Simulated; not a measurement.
# Band gap of GaAs (honeycomb monolayer) from density functionals to GW, part 2 of 2

Wanted: a ladder of band gaps for GaAs (honeycomb monolayer), from density functionals to G0W0.

Density functionals, hybrids and G0W0, plane waves, PAW. Known limits of the many-body steps: finite bands, screening cutoff and k mesh; no spin-orbit coupling in G0W0; d shells not analysed; screening cutoff under 40 eV in some runs.

So far. Step 5 (PBE0 on the 3×3×1 mesh): Over mesh and listed points the gap is 2.679 eV, from k = (0.333, 0.333, 0.000) to k = Γ. The least direct gap found is 2.915 eV, at k = Γ. PBE0 against HSE06: 2.679 − 1.983 = +0.696 eV, with the same mesh, files and cutoff, and both edges at the same k points. Step 6 (G0W0@PBE, 6×6×1 mesh, 669 empty bands, screening to 90 …): Over 6 of 7 irreducible mesh points the G0W0 gap is 2.132 eV, from k = (0.333, 0.333, 0.000) to k = Γ.

In doubt: masses and optical values from hybrid runs of this build are listed as unsure (step 7), which bears on the screening that GW takes from such a start.

## Step 7: G0W0@HSE06, 6×6×1 mesh, 311 empty bands, screening to 54 eV, PAW set soft_1 files

This step: G0W0 on HSE06, plane waves, PAW; PAW set soft_1.

Input file input.yaml:

```yaml
crystal:
  lattice:
    - [4.0434596899, 0.0, 0.0]
    - [-2.021729845, 3.5017388106, 0.0]
    - [0.0, 0.0, 24.4]
  atoms:
    - { symbol: Ga, position: [0.3333333333, 0.6666666667, 0.4880720305] }
    - { symbol: As, position: [0.6666666667, 0.3333333333, 0.5119279695] }
  periodic: [true, true, false]
kpoints:
  mp_grid: { grid: [6, 6, 1] }
hamiltonian:
  xc: hse06
  pseudopotentials: { kind: paw, paw: { folder: soft_1 } }
scf:
  occupations: { method: fixed }
gw:
  n_empty_bands: 311
  ecut_chi: 54.0
  qp_bands: [v2, c2]
  qp_kpoints: band_edges
  screening: { model: contour_deformation }
```

The run is started by

```console
dft run input.yaml --threads 4 --pin off --max-ram 17510MiB --backend cpu --events-out ev --progress --plain --runs-dir out
```

Numbers of over 12 decimals in the logs are rounded to 6 here.

The program printed:

```text
[...]
Crystal: 2 atoms, lattice volume = 345.483 Å³
Basis set: ecut = 420 eV, 6789 PW (Γ)
Bands: 18, of which v1, the nominal top of the filled ones, is band 14 counted from 1 (13 counted from 0)
Symmetry: 6 space group operations
[...]
k-points: 7 of 36 (time reversal used)
[...]
1    15     -2.3019    -8.5936    -2.9963   -12.1317  0.7484    -1.7488    -1.7601  root
     1    16     -1.3351    -4.2770    -2.5506    -7.1162  0.7797    -1.0433    -1.0465  root
[...]
6    13     -8.9967   -15.0981     2.1914   -12.7274  0.6764    -9.1767    -9.1760  root
     6    14     -5.5700   -14.1213     1.1473   -12.6747  0.7293    -5.8723    -5.8693  root
     6    15     -3.1017    -6.3420    -2.9277    -9.6374  0.7456    -2.7293    -2.7340  root
     6    16      0.5105    -3.5303    -3.0614    -6.7267  0.7850     0.6457     0.6455  root
[key lines of the parts left out:]
Free energy (F): -8640.669823 eV
Fermi energy:    -5.569974 eV
```

Elapsed: 5.3 min, on 4 threads of Arm Neoverse V1, shared host; peak memory 4.6 GiB.

Numbers from this step:

* bands summed: 325
* plane waves in the screening matrix: 335
* G0W0 gap over the corrected points: 2.901 eV
* k of the valence top: 0.3333, 0.3333, 0
* k of the conduction bottom: 0, 0, 0
* starting gap on the mesh: 1.928 eV
* Z at the valence top: 0.7293
* Z at the conduction bottom: 0.7611
* least direct G0W0 gap over the corrected points: 2.978 eV

Over 6 of 7 irreducible mesh points the G0W0 gap is 2.901 eV, from k = (0.333, 0.333, 0.000) to k = Γ. The HSE06 gap of this run on the mesh is 1.928 eV. The two states that bound the G0W0 gap lie that far apart at the start, so the correction of the gap is 2.901 − 1.928 = +0.973 eV. G0W0@HSE06 against G0W0@PBE with 325 bands (a further run, in the table below): 2.901 − 2.167 = +0.734 eV, with the same mesh, files and cutoffs, and both edges at the same k points.

## Step 8: All levels together

Each gap is the least one over the points named; times are wall times on shared hosts, not benchmarks. A G0W0 time includes the run's own self-consistent start. Runs with listed points see these and the mesh alone, so an edge that moves elsewhere is missed. Rows marked * are further runs, not shown as steps, whose inputs differ from the G0W0 step on the same start in the columns given; solver thresholds can differ too.

```csv
level,mesh,"files, cutoff","bands summed, screening",points,gap (eV),valence top,conduction bottom,least direct gap (eV),time
PBE,6×6×1,"soft_1 PAW, 420 eV",-,mesh and path,1.123,"(0.333, 0.333, 0.000)",Γ,1.242,3.4 s
PBE+SOC,6×6×1,"soft_1 PAW, 420 eV",-,mesh and path,1.119,"(0.333, 0.333, 0.000)",Γ,1.139,19 s
HSE06,3×3×1,"soft_1 PAW, 420 eV",-,mesh and listed points,1.983,"(0.333, 0.333, 0.000)",Γ,2.207,22 s
PBE0,3×3×1,"soft_1 PAW, 420 eV",-,mesh and listed points,2.679,"(0.333, 0.333, 0.000)",Γ,2.915,21 s
G0W0@PBE*,6×6×1,"soft_1 PAW, 420 eV","124, 27 eV",6 of 7 irreducible mesh points,2.133,Γ,Γ,2.133,21 s
G0W0@PBE*,6×6×1,"soft_1 PAW, 420 eV","325, 54 eV",6 of 7 irreducible mesh points,2.167,"(0.333, 0.333, 0.000)",Γ,2.244,1.7 min
G0W0@PBE,6×6×1,"soft_1 PAW, 420 eV","683, 90 eV",6 of 7 irreducible mesh points,2.132,"(0.333, 0.333, 0.000)",Γ,2.258,9.1 min
G0W0@PBE*,3×3×1,"soft_1 PAW, 420 eV","325, 54 eV",all 3 irreducible mesh points,1.805,"(0.333, 0.333, 0.000)",Γ,1.898,27 s
G0W0@HSE06,6×6×1,"soft_1 PAW, 420 eV","325, 54 eV",6 of 7 irreducible mesh points,2.901,"(0.333, 0.333, 0.000)",Γ,2.978,5.3 min
```

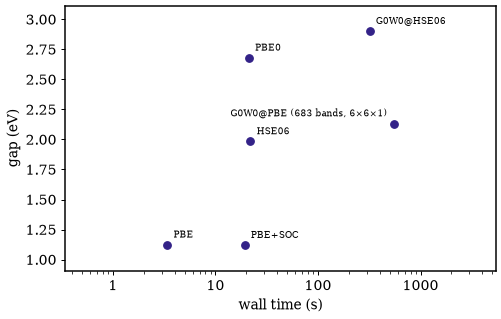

Gap against wall time for the runs shown as steps.

## Step 9: Summary of results

```
PBE, over mesh and path                                          : 1.123 eV
PBE+SOC, over mesh and path                                      : 1.119 eV
HSE06, over mesh and listed points                               : 1.983 eV
PBE0, over mesh and listed points                                : 2.679 eV
G0W0@PBE (683 bands, 6×6×1), over 6 of 7 irreducible mesh points : 2.132 eV
G0W0@HSE06, over 6 of 7 irreducible mesh points                  : 2.901 eV
known limits                                                     : finite bands, screening cutoff and k mesh; no spin-orbit coupling in G0W0; d shells not analysed; screening cutoff under 40 eV in some runs
```

What this shows: The rows run from 1.119 eV (PBE+SOC) to 2.901 eV (G0W0@HSE06). They differ in mesh, bands and screening cutoff of G0W0 and the points over which the gap was sought as well as in level, so only pairs that share these are like for like. PBE+SOC against PBE: 1.119 − 1.123 = −0.004 eV, with the same mesh, set of files (read in its fully relativistic form for the spin-orbit run) and cutoff, and both edges at the same k points. PBE0 against HSE06: 2.679 − 1.983 = +0.696 eV, with the same mesh, files and cutoff, and both edges at the same k points. G0W0@HSE06 against G0W0@PBE with 325 bands: 2.901 − 2.167 = +0.734 eV, with the same mesh, files and cutoffs, and both edges at the same k points. G0W0@PBE (683 bands, 6×6×1) moves the gap of its own start on the mesh by 2.132 − 1.123 = +1.009 eV, between the same two levels. Both edges that PBE shows over mesh and path lie at k points where levels were corrected. Levels at other points were not corrected, so a lower G0W0 gap elsewhere in the zone is not ruled out. G0W0@HSE06 moves the gap of its own start on the mesh by 2.901 − 1.928 = +0.973 eV, between the same two levels. Both edges that HSE06 shows over mesh and listed points lie at k points where levels were corrected. Levels at other points were not corrected, so a lower G0W0 gap elsewhere in the zone is not ruled out. What spin-orbit coupling does to the G0W0 levels was not computed, so no sum with the G0W0 gap is formed. For G0W0@PBE: from 124 bands and 27 eV to 683 bands and 90 eV the gap moves by 2.132 − 2.133 = −0.001 eV (rung by rung 2.133, 2.167, 2.132 eV); bands and screening cutoff rise together, so their parts are not told apart. The states that bound the gap change along the series, so no limit is drawn and it is not known. The other G0W0 rows are shown at one basis each (325 bands), so their distance from the limit is not known here. With the 3×3×1 mesh in place of the 6×6×1 mesh and all else as in the G0W0@PBE row with 325 bands, the gap differs by 1.805 − 2.167 = −0.362 eV, and that of the start by 1.097 − 1.123 = −0.026 eV. The G0W0 runs are scalar-relativistic. One-shot GW is known to converge slowly in bands for compounds with shallow d shells. The cell holds Ga; the filling of the d shell and its place against the gap were not analysed here. G0W0 is shown with one set of atomic data (soft_1 PAW), so the error from the files is not known here. A screening cutoff under 40 eV is crude: G0W0@PBE with 124 bands at 27 eV. Failed or unusable runs of this series, left out of the table: G0W0@PBE (6×6×1 mesh, soft_1 PAW files, 420 eV, 1230 empty bands) reached its time limit after 25 min.

[Paths, hosts, dates, memory and timing lines, banners, echoed tables and standing remarks are left out of the program output.]

[Logs are printed without paths, hosts, clocks, repeated set-up lines and the standing remarks that a program may print on its own settings, such as how far it seeks lower states.]

[Runs of the session that timed out or met a known fault of the program may be left out.]

[Cells called generated may have been cut or substituted from an entry of the Crystallography Open Database or the Materials Project.]

[Hosts, paths, dates, database ids (printed as entryN), source tags and the programs' standing remarks are cut or masked in the printed files.]
